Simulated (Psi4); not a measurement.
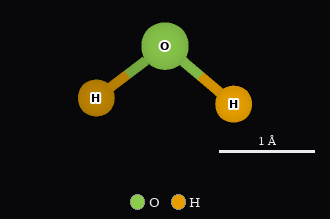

*The structure as given in the input (ball-and-stick view, seen at a tilt).*

Bond lengths as drawn: H–O 0.96 Å.

# Single-point calculation of H2O

- system: H2O, SMILES O
- method: MP8/DZ, RHF (Psi4 1.11)

The geometry comes from this level: PBE0-D4/def2-TZVP.

The input (calc.dat):
```
memory 1600 MB

molecule {
  0 1
  O
  H 1 R2
  H 1 R3 2 A3

  R2 = 0.959561
  R3 = 0.959519
  A3 = 105.05009
}

set {
  basis       DZ
  reference   rhf
  scf_type    direct
  freeze_core true
}

e_tot, wfn = energy("mp8", return_wfn=True)
print_variables()
```

Hardware: 1 thread of Intel Xeon @ 2.50GHz (Skylake/Cascade Lake), 16 GiB of memory available, shared host.

Run as:
```bash
psi4 -n 1 calc.dat calc.out
```

Output:
```
Psi4 1.11 release

   => Loading Basis Set <=

    Name: DZ
    Role: ORBITAL
    Keyword: BASIS

         ---------------------------------------------------------
                                   SCF
                              RHF Reference
                        1 Threads,   1525 MiB Core
         ---------------------------------------------------------

  ==> Geometry <==

    Molecular point group: cs
    Full point group: Cs

    Geometry (in Angstrom), charge = 0, multiplicity = 1:

       Center              X                  Y                   Z               Mass
    ------------   -----------------  -----------------  -----------------  -----------------
         O            0.051850536804     0.039752668911     0.000000000000    15.994914619570
         H            0.051850536804    -0.919808331089     0.000000000000     1.007825032230
         H           -0.874756182767     0.288904627774     0.000000000000     1.007825032230

  Running in cs symmetry.

  Rotational constants: A =     27.63130  B =     14.42217  C =      9.47611 [cm^-1]
  Rotational constants: A = 828365.62999  B = 432365.84697  C = 284086.67012 [MHz]
  Nuclear repulsion =    9.171301060888933

  Charge       = 0
  Multiplicity = 1
  Electrons    = 10
  Nalpha       = 5
  Nbeta        = 5

  ==> Algorithm <==

  SCF Algorithm Type is DIRECT.
  DIIS enabled.
  MOM disabled.
  Fractional occupation disabled.
  Guess Type is SAD.
  Energy threshold   = 1.00e-08
  Density threshold  = 1.00e-08
  Integral threshold = 1.00e-12

  ==> Primary Basis <==

  Basis Set: DZ
    Blend: DZ
    Number of shells: 10
    Number of basis functions: 14
    Number of Cartesian functions: 14
    Spherical Harmonics?: false
    Max angular momentum: 1

   => Loading Basis Set <=

    Name: (DZ AUX)
    Role: JKFIT
    Keyword: DF_BASIS_SCF

  Starting with a DF guess...

  ==> Integral Setup <==

  DFHelper Memory: AOs need 0.000 GiB; user supplied 1.118 GiB.
  SCF_SUBTYPE=INCORE selected. In-core MEM_DF algorithm will be used.
  Using in-core AOs.

  ==> MemDFJK: Density-Fitted J/K Matrices <==

    J tasked:                   Yes
    K tasked:                   Yes
    wK tasked:                   No
    Memory [MiB]:              1144
    Algorithm:                 Core
    Schwarz Cutoff:           1E-12
    Mask sparsity (%):       0.0000
    Fitting Condition:        1E-10

   => Auxiliary Basis Set <=

  Basis Set: (DZ AUX)
    Blend: DEF2-UNIVERSAL-JKFIT
    Number of shells: 37
    Number of basis functions: 133
    Number of Cartesian functions: 133
    Spherical Harmonics?: false
    Max angular momentum: 4

  Minimum eigenvalue in the overlap matrix is 5.6060862106E-02.
  Reciprocal condition number of the overlap matrix is 1.5849776711E-02.
    Using symmetric orthogonalization.

  ==> Pre-Iterations <==

  SCF Guess: Superposition of Atomic Densities via on-the-fly atomic UHF (no occupation information).

   -------------------------
    Irrep   Nso     Nmo
   -------------------------
     A'        12      12
     A"         2       2
   -------------------------
    Total      14      14
   -------------------------

  ==> Iterations <==

                           Total Energy        Delta E     RMS |[F,P]|

   @DF-RHF iter SAD:   -75.55357709211411   -7.55536e+01   0.00000e+00
   @DF-RHF iter   1:   -75.93697942244359   -3.83402e-01   3.24086e-02 ADIIS/DIIS
   @DF-RHF iter   2:   -75.98819666544019   -5.12172e-02   1.97744e-02 ADIIS/DIIS
   @DF-RHF iter   3:   -76.00882260325984   -2.06259e-02   2.96185e-03 ADIIS/DIIS
   @DF-RHF iter   4:   -76.00948296433039   -6.60361e-04   2.71218e-04 ADIIS/DIIS
   @DF-RHF iter   5:   -76.00949389878984   -1.09345e-05   4.97470e-05 DIIS
   @DF-RHF iter   6:   -76.00949439167394   -4.92884e-07   7.69511e-06 DIIS
   @DF-RHF iter   7:   -76.00949440248593   -1.08120e-08   1.33215e-06 DIIS
   @DF-RHF iter   8:   -76.00949440283908   -3.53154e-10   2.73221e-07 DIIS
   @DF-RHF iter   9:   -76.00949440285044   -1.13545e-11   3.68124e-08 DIIS
   @DF-RHF iter  10:   -76.00949440285069   -2.55795e-13   4.27502e-09 DIIS

  DF guess converged.

  ==> DirectJK: Integral-Direct J/K Matrices <==

    J tasked:                  Yes
    K tasked:                  Yes
    wK tasked:                  No
    Integrals threads:           1
    Screening Type:           CSAM
    Screening Cutoff:        1E-12
    Incremental Fock:           No

   @RHF iter  11:   -76.00949159716538   -7.60095e+01   2.53905e-06 DIIS
   @RHF iter  12:   -76.00949159739571   -2.30330e-10   3.09188e-07 DIIS
   @RHF iter  13:   -76.00949159740476   -9.05231e-12   7.58614e-08 DIIS
   @RHF iter  14:   -76.00949159740537   -6.11067e-13   3.80744e-08 DIIS
   @RHF iter  15:   -76.00949159740557   -1.98952e-13   9.10231e-09 DIIS
  Energy and wave function converged.

  ==> Post-Iterations <==

    Orbital Energies [Eh]
    ---------------------

    Doubly Occupied:

       1Ap   -20.559259     2Ap    -1.360052     3Ap    -0.716973
       4Ap    -0.565528     1App   -0.505945

    Virtual:

       5Ap     0.218028     6Ap     0.310239     2App    0.865752
       7Ap     0.891743     8Ap     0.917193     9Ap     1.218642
      10Ap     1.233457    11Ap     1.672389    12Ap    43.334455

    Final Occupation by Irrep:
             Ap   App
    DOCC [     4,    1 ]
    NA   [     4,    1 ]
    NB   [     4,    1 ]

  @RHF Final Energy:   -76.00949159740557

   => Energetics <=

    Nuclear Repulsion Energy =              9.1713010608889327
    One-Electron Energy =                -122.9460701665414177
    Two-Electron Energy =                  37.7652775082469034
    Total Energy =                        -76.0094915974055709

Computation Completed

Properties will be evaluated at   0.000000,   0.000000,   0.000000 [a0]

Properties computed using the SCF density matrix

 Multipole Moments:

 ------------------------------------------------------------------------------------
     Multipole            Electronic (a.u.)      Nuclear  (a.u.)        Total (a.u.)
 ------------------------------------------------------------------------------------

 L = 1.  Multiply by 2.5417464519 to convert [e a0] to [Debye]
 Dipole X            :         -0.0635849           -0.7711998           -0.8347847
 Dipole Y            :         -0.0487217           -0.5912620           -0.6399836
 Dipole Z            :          0.0000000            0.0000000            0.0000000
 Magnitude           :                                                    1.0518767

 ------------------------------------------------------------------------------------

	total time  =          1 seconds =       0.02 minutes
 MINTS: Wrapper to libmints.

   Calculation information:
      Number of threads:                 1
      Number of atoms:                   3
      Number of AO shells:              10
      Number of SO shells:              10
      Number of primitives:             22
      Number of atomic orbitals:        14
      Number of basis functions:        14

      Number of irreps:                  2
      Integral cutoff                 1.00e-12
      Number of functions per irrep: [  12    2 ]

 OEINTS: Overlap, kinetic, potential, dipole, and quadrupole integrals
         stored in file 35.

      Computing two-electron integrals...done
      Computed 2669 non-zero two-electron integrals.
        Stored in file 33.

         ---------------------------------------------------------
                          Configuration Interaction
                            (a 'D E T C I' module)

         ---------------------------------------------------------

   ==> Parameters <==

    EX LEVEL       =        8      H0 BLOCKSIZE  =        1
    VAL EX LEVEL   =        0      H0 GUESS SIZE =        1
    H0COUPLINGSIZE =        0      H0 COUPLING   =       NO
    MAXITER        =       24      NUM PRINT     =       20
    NUM ROOTS      =        1      ICORE         =        1
    PRINT LVL      =        1      FCI           =      YES
    R CONV         = 1.00e-04      MIXED         =      YES
    E CONV         = 1.00e-06      MIXED4        =      YES
    R4S            =       NO      REPL OTF      =       NO
    DIAG METHOD    =      SEM      FOLLOW ROOT   =        0
    PRECONDITIONER = DAVIDSON      UPDATE        = DAVIDSON
    S              =   0.0000      Ms0           =      YES
    GUESS VECTOR   =     UNIT      OPENTYPE      =     NONE
    COLLAPSE SIZE  =        1      HD AVG        = ORB_ENER
MPN options:
    MPN            =      YES      MPN SCHMIDT   =       NO
    ZAPTN          =       NO      MPN WIGNER    =      YES
    PERT Z         =   1.0000
    MAX NUM VECS   =        5      REF SYM       =     AUTO
    IOPEN        =       NO

    EX ALLOW       =  1  1  1  1  1  1  1  1
    STATE AVERAGE  =  0(1.00)

   ==> CI Orbital and Space information <==

   ------------------------------------------
               Space    Total    A'    A"
   ------------------------------------------
                 Nso       14    12     2
                 Nmo       14    12     2
               Ndocc        5     4     1
               Nsocc        0     0     0
   ------------------------------------------
                 CI Spaces
   ------------------------------------------
        Dropped DOCC        1     1     0
              Active       13    11     2
        Dropped UOCC        0     0     0
   ------------------------------------------

   ==> Setting up CI strings <==

    There are 715 alpha and 715 beta strings
    The CI space requires 257125 (2.57E+05) determinants and 41 blocks

   ==> Transforming CI integrals <==

	Presorting SO-basis two-electron integrals.
	Sorting File: SO Ints (nn|nn) nbuckets = 1
	Constructing frozen core operators
	Starting first half-transformation.
	Sorting half-transformed integrals.
	First half integral transformation complete.
	Starting second half-transformation.
	Two-electron integral transformation complete.

   ==> Starting MPn CI Computation <==

 orb_energy[0] = -20.559259
   CalcInfo_->escf =       -76.009491597405571
   CalcInfo_->e0   =       -47.415515335774487
   CalcInfo_->enuc =         9.171301060888934
   CalcInfo_->e1   =       -37.765277322520021

   n         Corr. Energy                  E(MPn)               n         Corr. Energy                  E(MPn)

   0          0.000000000000000       -38.244214274885550
   1        -37.765277322520021       -76.009491597405571
   1        -37.765277322519992       -76.009491597405543
   2         -0.125320177540708       -76.134811774946286       2        -0.125320177540708       -76.134811774946286
                                                                3        -0.001083523365783       -76.135895298312064
   3         -0.001083523365783       -76.135895298312064       4        -0.005921857904683       -76.141817156216746
                                                                5        -0.000198621992095       -76.142015778208844
   4         -0.005921857904683       -76.141817156216746       6        -0.000687802545341       -76.142703580754187
                                                                7         0.000045710178924       -76.142657870575263
   5         -0.000198621992095       -76.142015778208844       8        -0.000122357597881       -76.142780228173137
                                                                9         0.000017248006210       -76.142762980166921

    MP8 energy saved

    EMPn = -76.1427802281731

   ==> Energetics <==

    SCF energy =          -76.009491597405571
    Total MP energy =     -76.142780228173137

		 "A good bug is a dead bug"

			 - Starship Troopers

		 "I didn't write FORTRAN.  That's the problem."

  Variable Map:
  ----------------------------------------------------------------------------
  "CURRENT CORRELATION ENERGY" =>      -0.133288630768
  "CURRENT ENERGY"             =>     -76.142780228173
  "CURRENT REFERENCE ENERGY"   =>     -76.009491597406
  "DD SOLVATION ENERGY"        =>       0.000000000000
  "HF KINETIC ENERGY"          =>      76.047434150539
  "HF POTENTIAL ENERGY"        =>    -152.056925747944
  "HF TOTAL ENERGY"            =>     -76.009491597406
  "HF VIRIAL RATIO"            =>       1.999501067280
  "MP2 CORRELATION ENERGY"     =>      -0.125320177541
  "MP2 TOTAL ENERGY"           =>     -76.134811774946
  "MP3 CORRELATION ENERGY"     =>      -0.126403700906
  "MP3 TOTAL ENERGY"           =>     -76.135895298312
  "MP4 CORRECTION ENERGY"      =>      -0.005921857905
  "MP4 CORRELATION ENERGY"     =>      -0.132325558811
  "MP4 TOTAL ENERGY"           =>     -76.141817156217
  "MP5 CORRECTION ENERGY"      =>      -0.000198621992
  "MP5 CORRELATION ENERGY"     =>      -0.132524180803
  "MP5 TOTAL ENERGY"           =>     -76.142015778209
  "MP6 CORRECTION ENERGY"      =>      -0.000687802545
  "MP6 CORRELATION ENERGY"     =>      -0.133211983349
  "MP6 TOTAL ENERGY"           =>     -76.142703580754
  "MP7 CORRECTION ENERGY"      =>       0.000045710179
  "MP7 CORRELATION ENERGY"     =>      -0.133166273170
  "MP7 TOTAL ENERGY"           =>     -76.142657870575
  "MP8 CORRECTION ENERGY"      =>      -0.000122357598
  "MP8 CORRELATION ENERGY"     =>      -0.133288630768
  "MP8 TOTAL ENERGY"           =>     -76.142780228173
  "MP9 CORRECTION ENERGY"      =>       0.000017248006
  "MP9 CORRELATION ENERGY"     =>      -0.133271382761
  "MP9 TOTAL ENERGY"           =>     -76.142762980167
  "NUCLEAR REPULSION ENERGY"   =>       9.171301060889
  "ONE-ELECTRON ENERGY"        =>    -122.946070166541
  "PCM POLARIZATION ENERGY"    =>       0.000000000000
  "PE ENERGY"                  =>       0.000000000000
  "SCF ITERATION ENERGY"       =>     -76.009491597406
  "SCF ITERATIONS"             =>      15.000000000000
  "SCF TOTAL ENERGY"           =>     -76.009491597406
  "TWO-ELECTRON ENERGY"        =>      37.765277508247

  Array Variable Map:
  ----------------------------------------------------------------------------
  "CURRENT DIPOLE"             =>      -0.834784678184 ... 0.000000000000 1 by 3
  "SCF DIPOLE"                 =>      -0.834784678184 ... 0.000000000000 1 by 3
  "SCF TOTAL ENERGIES"         =>     -76.009491597165 ... -76.009491597406 1 by 5

    Psi4 run time: 0:00:01.45
```

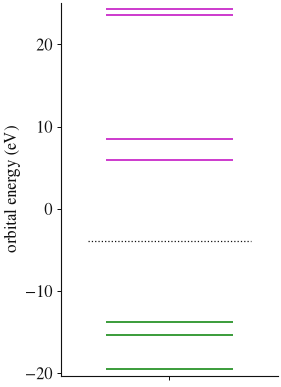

*Orbital energies near the frontier (SCF reference); the dotted line parts filled from empty levels, and levels within 0.02 eV of each other stand side by side.*

Highest filled −13.77 eV, lowest empty 5.93 eV, 19.70 eV apart.

Results in brief:

| quantity | value |
| --- | --- |
| outcome | converged |
| total energy | −76.142780 hartree |
| SCF energy | −76.009492 hartree |
| MP2 energy | −76.134812 hartree |
| correlation energy | −0.133289 hartree |
| basis functions | 14 |
| HOMO of the SCF reference | −13.77 eV |
| LUMO of the SCF reference | 5.93 eV |
| wall time | 2.7 s |
| peak memory | 0.19 GiB |
